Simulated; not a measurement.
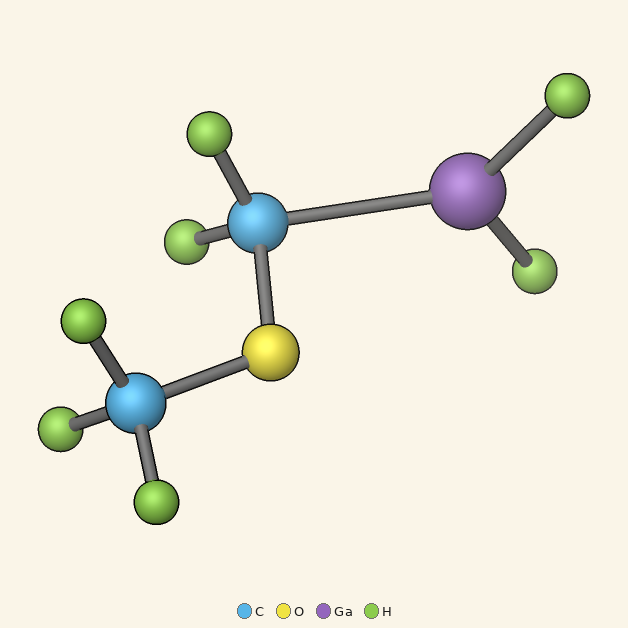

Starting geometry of the run.

Input:

```yaml
crystal:
  periodic: [false, false, false]
  atoms:
    - {symbol: C, position_ang: [-0.666951, 1.688763, 0.083166]}
    - {symbol: O, position_ang: [-0.527248, 0.352366, -0.319307]}
    - {symbol: C, position_ang: [0.535869, -0.318939, 0.339630]}
    - {symbol: Ga, position_ang: [0.374743, -2.116579, -0.503706]}
    - {symbol: H, position_ang: [-1.500644, 2.119704, -0.473043]}
    - {symbol: H, position_ang: [-0.877425, 1.758270, 1.159133]}
    - {symbol: H, position_ang: [0.244261, 2.263741, -0.131011]}
    - {symbol: H, position_ang: [0.377944, -0.321626, 1.427316]}
    - {symbol: H, position_ang: [1.493802, 0.181972, 0.140759]}
    - {symbol: H, position_ang: [1.085911, -2.395671, -1.876503]}
    - {symbol: H, position_ang: [-0.540252, -3.212001, 0.153557]}
basis:
  gaussian: {orbitals: def2-SVP}
hamiltonian: {xc: {name: PBE}, dispersion: d3bjatm}
md: {timestep: 0.5 fs, n_steps: 30, ensemble: nvt_langevin, temperature: 700, initial_velocities: maxwell_boltzmann, friction: 0.01, seed: 39}
```

It was started with:

```sh
dft run in.yaml --threads 4 --pin off --events-out ev --progress --plain --max-ram 10444MiB
```

Result (its end):

```
mean field -56588.19199326 eV, -2079.5776988980 hartree, gradient 1.9e-5 eV, S^2 0.000000; 1 other end points of the search recorded, 0 dependent functions left out
the calculation of the forces begins
reference -56588.19203462 eV, -2079.5777004179 hartree; 29, 29 occupied and 80, 80 virtual orbitals, 1220 factors
md step    30: t =    15.00 fs  T =   352.8 K  F+E_penalty+E_count = -56588.36576262 eV  E_kin = 0.501598 eV  (29 SCF iters)
Total energy: -56588.36580398 eV, -2079.5840863242 hartree
Atom 0 at    -0.767289     1.626614     0.111369 Å, force    -0.209185    -0.101910    -2.269492 eV/Å
Atom 1 at    -0.554775     0.259180    -0.337813 Å, force     0.747316     0.903077     1.047582 eV/Å
Atom 2 at     0.514016    -0.435909     0.406384 Å, force     0.831889     1.885453    -2.241490 eV/Å
Atom 3 at     0.392936    -2.080526    -0.519483 Å, force    -0.600150    -2.048838     0.242873 eV/Å
Atom 4 at    -1.508983     2.158899    -0.589844 Å, force     0.446377    -0.953509     0.757721 eV/Å
Atom 5 at    -1.116232     1.640699     1.124972 Å, force    -0.585933     0.071242     1.284986 eV/Å
Atom 6 at     0.124549     2.284721     0.041446 Å, force     0.479362    -0.312047     0.043374 eV/Å
Atom 7 at     0.385738    -0.481561     1.464320 Å, force    -0.376295     0.189650     1.533989 eV/Å
Atom 8 at     1.562646    -0.023604     0.148013 Å, force    -1.010151     0.102217     0.488958 eV/Å
Atom 9 at     0.678026    -2.321935    -1.994041 Å, force     0.250968     0.135707    -0.898194 eV/Å
Atom 10 at    -0.116800    -3.400528     0.242446 Å, force     0.025802     0.128959     0.009692 eV/Å
Dipole moment:     0.166961     0.387425     0.230989 e Å
```

Self-consistency was reached.

The run behind this (11 atoms in its input) took 34 s of wall time on 4 threads of Arm Neoverse V1. The host was shared with other jobs. The program was a development build.
